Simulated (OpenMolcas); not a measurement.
**H2S (hydrogen sulfide): a chain of runs**

Wanted: a single-point energy (UHF/pcseg-0), then a single-point energy (CASSCF(2,2)/pcseg-0), then the energy (CASPT2(2,2)/pcseg-0), then a single-point energy (SC-NEVPT2(2,2)/pcseg-0), then a single-point energy (MRCI(2,2)/pcseg-0) of H2S (hydrogen sulfide). 

The calculation is run with OpenMolcas 26.06.

### Step 1. The molecule

H2S has 3 atoms, charge 0, and is taken as a singlet. SMILES: `S`. The S1–H2 distance was set to 2.012 Å, away from the relaxed value. At this shape a bond of the SMILES string is far longer than usual.

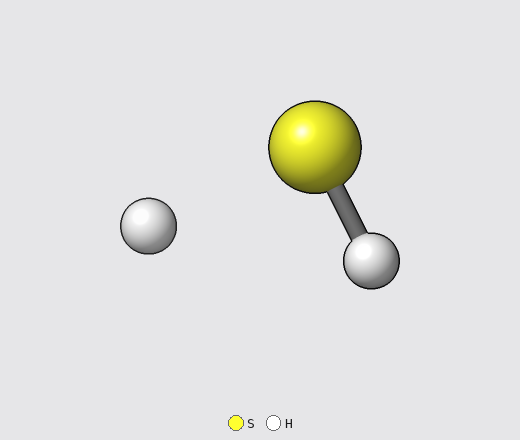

The structure, seen from a chosen angle (sulfur yellow, hydrogen white).

### Step 2. A single-point energy at UHF/pcseg-0 (run 1)

step1.input reads:

```
* H2S Hartree-Fock
&gateway
baslib=$CurrDir
coord
3
angstrom
S        0.694306      -0.919771       0.284651
H        0.097900       0.997700       0.162400
H       -0.394594      -1.356271      -0.365549
basis=pcseg-0
group=NoSym
&seward
&scf
uhf
scramble=0.25
prorbitals=1 1
```

The basis set pcseg-0 is read from a file made from the Basis Set Exchange's data (not shown).

Run with:

```console
$ export MOLCAS_MEM=1860
$ pymolcas step1.input > step1.log
```

Output:

```text
--- Start Module: gateway ---
[...]
--- Stop Module: gateway /rc=_RC_ALL_IS_WELL_ ---
--- Start Module: seward ---
[...]
      Basis functions           17
--- Stop Module: seward /rc=_RC_ALL_IS_WELL_ ---
--- Start Module: scf ---
[...]
       Convergence after  21 Iterations
[...]
::    Total SCF energy                               -398.0903160756
[...]
      Total spin, S                                     0.3622902314
[...]
      Total electronic charge=   18.000000
      Total            charge=   -0.000000
[...]
      Dipole Moment (debye):
      Origin of the operator (angstrom)=    0.6443   -0.8759    0.2617
                   X= -1.4364E+00               Y=  5.5348E-03               Z= -7.9466E-01           Total=  1.6416E+00
      Quadrupole Moment (debye*angstrom):
[...]
--- Stop Module: scf /rc=_RC_ALL_IS_WELL_ ---
[...]
```

Run time: 1.7 s. Hardware: 1 thread of Arm Neoverse V2, shared host; peak memory 0.37 GiB.

### Step 3. A single-point energy at CASSCF(2,2)/pcseg-0 (run 2)

step2.input reads:

```
* H2S CASSCF
>>> EXPORT MOLCAS_PRINT=2
&GATEWAY
BasLib=$CurrDir
Coord
3
angstrom
S        0.694306      -0.919771       0.284651
H        0.097900       0.997700       0.162400
H       -0.394594      -1.356271      -0.365549
Basis=pcseg-0
Group=NoSym
&SEWARD
&RASSCF
FileOrb=$CurrDir/step1.UnaOrb
Spin=1
Nactel=2 0 0
Inactive=8
Ras2=2
OrbListing=Nothing
OrbAppear=Compact
```

The basis set pcseg-0 is read from a file made from the Basis Set Exchange's data (not shown).

Run with:

```console
$ export MOLCAS_MEM=1860
$ pymolcas step2.input > step2.log
```

Output:

```text
--- Start Module: gateway ---
[...]
--- Stop Module: gateway /rc=_RC_ALL_IS_WELL_ ---
--- Start Module: seward ---
[...]
      Basis functions           17
--- Stop Module: seward /rc=_RC_ALL_IS_WELL_ ---
--- Start Module: rasscf ---
[...]
      Number of active orbitals                  2
[...]
      Spin quantum number                      0.0
[...]
      Active orbitals                            2
[...]
      Number of CSFs                             3
[...]
      Number of root(s) required                 1
[...]
      Convergence after 10 iterations
[...]
      printout of CI-coefficients larger than  0.05 for root  1
      energy=    -398.123562
      conf/sym  11     Coeff  Weight
             1  20   0.95752 0.91684
             3  02  -0.28837 0.08316
      Natural orbitals and occupation numbers for root  1
      sym 1:   1.833686   0.166314
      ************************************************************************************************************************
      *                                                    Final results                                                     *
[...]
::    RASSCF root number  1 Total energy:   -398.12356171
[...]
      Total electronic charge=   18.000000
      Total            charge=   -0.000000
[...]
      Dipole Moment (debye):
      Origin of the operator (angstrom)=    0.6443   -0.8759    0.2617
                   X= -1.4447E+00               Y=  3.1489E-02               Z= -7.9642E-01           Total=  1.6500E+00
      Quadrupole Moment (debye*angstrom):
[...]
--- Stop Module: rasscf /rc=_RC_ALL_IS_WELL_ ---
[...]
```

Run time: 1.5 s. Hardware: 1 thread of Arm Neoverse V2, shared host; peak memory 0.37 GiB.

### Step 4. The energy at CASPT2(2,2)/pcseg-0 (run 3)

step3.input reads:

```
* H2S CASPT2
&GATEWAY
BasLib = $CurrDir
Coord
3
angstrom
S        0.694306      -0.919771       0.284651
H        0.097900       0.997700       0.162400
H       -0.394594      -1.356271      -0.365549
Basis = pcseg-0
Group = NoSym
&SEWARD
&RASSCF
FileOrb = $CurrDir/step2.RasOrb
Spin = 1
Nactel = 2 0 0
Inactive = 8
Ras2 = 2
OrbListing = Nothing
OrbAppear = Compact
&CASPT2
Imaginary = 0.1
Frozen = 5
```

The basis set pcseg-0 is read from a file made from the Basis Set Exchange's data (not shown).

Run with:

```console
$ export MOLCAS_MEM=1860
$ pymolcas step3.input > step3.log
```

Output:

```text
--- Start Module: gateway ---
[...]
--- Stop Module: gateway /rc=_RC_ALL_IS_WELL_ ---
[...]
      Basis functions           17
[...]
--- Start Module: rasscf ---
[...]
      Number of active orbitals                  2
[...]
      Spin quantum number                      0.0
[...]
      Active orbitals                            2
[...]
      Number of CSFs                             3
[...]
      Number of root(s) required                 1
[...]
      Convergence after  4 iterations
[...]
      printout of CI-coefficients larger than  0.05 for root  1
      energy=    -398.123562
      conf/sym  11     Coeff  Weight
             1  20   0.95752 0.91684
             3  02  -0.28837 0.08316
      Natural orbitals and occupation numbers for root  1
      sym 1:   1.833687   0.166313
      ************************************************************************************************************************
      *                                                    Final results                                                     *
[...]
::    RASSCF root number  1 Total energy:   -398.12356171
[...]
      Total electronic charge=   18.000000
      Total            charge=   -0.000000
[...]
      Dipole Moment (debye):
      Origin of the operator (angstrom)=    0.6443   -0.8759    0.2617
                   X= -1.4447E+00               Y=  3.1495E-02               Z= -7.9642E-01           Total=  1.6500E+00
      Quadrupole Moment (debye*angstrom):
[...]
--- Stop Module: rasscf /rc=_RC_ALL_IS_WELL_ ---
--- Start Module: caspt2 ---
[...]
 ###    WARNING: User changed nr of frozen orbitals.                         ###
 ###############################################################################
[...]
      E2 (Variational):          -0.0451889724
      Total energy:            -398.1687506801
[...]
      Reference weight:           0.98141
[...]
::    CASPT2 Root  1     Total energy:   -398.16875068
[...]
--- Stop Module: caspt2 /rc=_RC_ALL_IS_WELL_ ---
[...]
```

Wall time 1.5 s (1 thread of Arm Neoverse V2, shared host); peak memory 0.37 GiB.

### Step 5. A single-point energy at SC-NEVPT2(2,2)/pcseg-0 (run 4)

step4.input reads:

```
>>> EXPORT MOLCAS_PRINT=2

&GATEWAY
  BasLib
  $CurrDir
  Coord
  3
  angstrom
  S        0.694306      -0.919771       0.284651
  H        0.097900       0.997700       0.162400
  H       -0.394594      -1.356271      -0.365549
  Basis
  pcseg-0
  Group
  NoSym

&SEWARD

&RASSCF
  FileOrb
  $CurrDir/step2.RasOrb
  Spin
  1
  Nactel
  2 0 0
  Inactive
  8
  Ras2
  2
  OrbListing
  Nothing
  OrbAppear
  Compact

&CASPT2
  SC-NEVPT2
  Frozen
  5
```

The basis set pcseg-0 is read from a file made from the Basis Set Exchange's data (not shown).

Run with:

```console
$ export MOLCAS_MEM=1860
$ pymolcas step4.input > step4.log
```

Output:

```text
--- Start Module: gateway ---
[...]
--- Stop Module: gateway /rc=_RC_ALL_IS_WELL_ ---
[...]
      Basis functions           17
[...]
--- Start Module: rasscf ---
[...]
      Number of active orbitals                  2
[...]
      Spin quantum number                      0.0
[...]
      Active orbitals                            2
[...]
      Number of CSFs                             3
[...]
      Number of root(s) required                 1
[...]
      Convergence after  4 iterations
[...]
      printout of CI-coefficients larger than  0.05 for root  1
      energy=    -398.123562
      conf/sym  11     Coeff  Weight
             1  20   0.95752 0.91684
             3  02  -0.28837 0.08316
      Natural orbitals and occupation numbers for root  1
      sym 1:   1.833687   0.166313
      ************************************************************************************************************************
      *                                                    Final results                                                     *
[...]
::    RASSCF root number  1 Total energy:   -398.12356171
[...]
      Total electronic charge=   18.000000
      Total            charge=   -0.000000
[...]
      Dipole Moment (debye):
      Origin of the operator (angstrom)=    0.6443   -0.8759    0.2617
                   X= -1.4447E+00               Y=  3.1495E-02               Z= -7.9642E-01           Total=  1.6500E+00
      Quadrupole Moment (debye*angstrom):
[...]
--- Stop Module: rasscf /rc=_RC_ALL_IS_WELL_ ---
--- Start Module: caspt2 ---
[...]
 ###    WARNING: User changed nr of frozen orbitals.                         ###
 ###############################################################################
[...]
      E2 (Variational):          -0.0451696688
[...]
      E2 (Variational):          -0.0451505967
      Total energy:            -398.1687123044
[...]
      Reference weight:           0.98136
[...]
::    SC-NEVPT2 Root  1     Total energy:   -398.16871230
[...]
--- Stop Module: caspt2 /rc=_RC_ALL_IS_WELL_ ---
[...]
```

Wall time 1.5 s (1 thread of Arm Neoverse V2, shared host); peak memory 0.37 GiB.

### Step 6. A single-point energy at MRCI(2,2)/pcseg-0 (run 5)

step5.inp reads:

```
&GATEWAY
 BASLIB
 $CurrDir
 COORD
 3
 angstrom
 S        0.694306      -0.919771       0.284651
 H        0.097900       0.997700       0.162400
 H       -0.394594      -1.356271      -0.365549
 BASIS
 pcseg-0
 GROUP
 NoSym

&SEWARD

&RASSCF
 FILEORB
 $CurrDir/step2.RasOrb
 SPIN
 1
 NACTEL
 2 0 0
 INACTIVE
 8
 RAS2
 2
 ORBLISTING
 Nothing
 ORBAPPEAR
 Compact

&MOTRA
 LUMORB
 FROZEN
 5

&GUGA
 ELECTRONS
 8
 SPIN
 1
 INACTIVE
 3
 ACTIVE
 2
 CIALL
 1

&MRCI
 SDCI
```

The basis set pcseg-0 is read from a file made from the Basis Set Exchange's data (not shown).

Run with:

```console
$ export MOLCAS_MEM=1860
$ pymolcas step5.inp > step5.log
```

Output:

```text
--- Start Module: gateway ---
[...]
--- Stop Module: gateway /rc=_RC_ALL_IS_WELL_ ---
[...]
      Basis functions           17
[...]
      Number of active orbitals                  2
[...]
      Spin quantum number                      0.0
[...]
      Active orbitals                            2
[...]
      Number of CSFs                             3
[...]
      Number of root(s) required                 1
[...]
      Convergence after  4 iterations
[...]
      printout of CI-coefficients larger than  0.05 for root  1
      energy=    -398.123562
      conf/sym  11     Coeff  Weight
             1  20   0.95752 0.91684
             3  02  -0.28837 0.08316
      Natural orbitals and occupation numbers for root  1
      sym 1:   1.833687   0.166313
      ************************************************************************************************************************
      *                                                    Final results                                                     *
[...]
::    RASSCF root number  1 Total energy:   -398.12356171
[...]
      Dipole Moment (debye):
      Origin of the operator (angstrom)=    0.6443   -0.8759    0.2617
                   X= -1.4447E+00               Y=  3.1495E-02               Z= -7.9642E-01           Total=  1.6500E+00
      Quadrupole Moment (debye*angstrom):
[...]
      *** WARNING: Default frozen orbitals is overwritten by user input.
      *** Default values:   5
[...]
--- Start Module: guga ---
[...]
--- Stop Module: guga /rc=_RC_ALL_IS_WELL_ ---
--- Start Module: mrci ---
[...]
       (But an ACPF correction will be computed)
       USE THE DEFAULT ACPF G-VALUE GFAC=  0.25000000000000000
[...]
                      CI ENERGY:  -398.17844545
[...]
                ACPF CORRECTION:    -0.00123118
[...]
      Total electronic charge=   18.000000
      Total            charge=   -0.000000
[...]
     ACPF CORRECTION:     -0.00123118
[...]
  CI State   1     Total energy:   -398.17844545     QDav:     -0.00165394     QACPF:     -0.00123118
[...]
--- Stop Module: mrci /rc=_RC_ALL_IS_WELL_ ---
[...]
```

It took 1.6 s on 1 thread of Arm Neoverse V2, shared host; peak memory 0.37 GiB.

### Step 7. Outcome

```
                                                     quantity          value
                             run 1, UHF/pcseg-0: total energy  -398.09032 Eh
                            run 1, UHF/pcseg-0: dipole moment         1.64 D
                              run 1, UHF/pcseg-0: HOMO energy      -10.46 eV
                              run 1, UHF/pcseg-0: LUMO energy        0.90 eV
                            run 1, UHF/pcseg-0: HOMO–LUMO gap       11.35 eV
                                     run 1, UHF/pcseg-0: ⟨S²⟩          0.494
                     run 2, CASSCF(2,2)/pcseg-0: total energy  -398.12356 Eh
   run 2, CASSCF(2,2)/pcseg-0: dipole moment (CASSCF density)         1.65 D
                     run 3, CASPT2(2,2)/pcseg-0: total energy  -398.16875 Eh
   run 3, CASPT2(2,2)/pcseg-0: dipole moment (CASSCF density)         1.65 D
                  run 4, SC-NEVPT2(2,2)/pcseg-0: total energy  -398.16871 Eh
run 4, SC-NEVPT2(2,2)/pcseg-0: dipole moment (CASSCF density)         1.65 D
                       run 5, MRCI(2,2)/pcseg-0: total energy  -398.17845 Eh
     run 5, MRCI(2,2)/pcseg-0: dipole moment (CASSCF density)         1.65 D
```

**Reading.** ⟨S²⟩ (run 1, UHF/pcseg-0) is 0.49 where a pure singlet has 0.00: the reference is spin-contaminated. Mulliken charges (run 2, CASSCF(2,2)/pcseg-0) run from -0.18 on S1 to +0.14 on H3. Mulliken charges (run 3, CASPT2(2,2)/pcseg-0) of the CASSCF density run from -0.18 on S1 to +0.14 on H3; they depend strongly on the basis. Mulliken charges (run 5, MRCI(2,2)/pcseg-0) of the CASSCF density run from -0.18 on S1 to +0.14 on H3; they depend strongly on the basis.
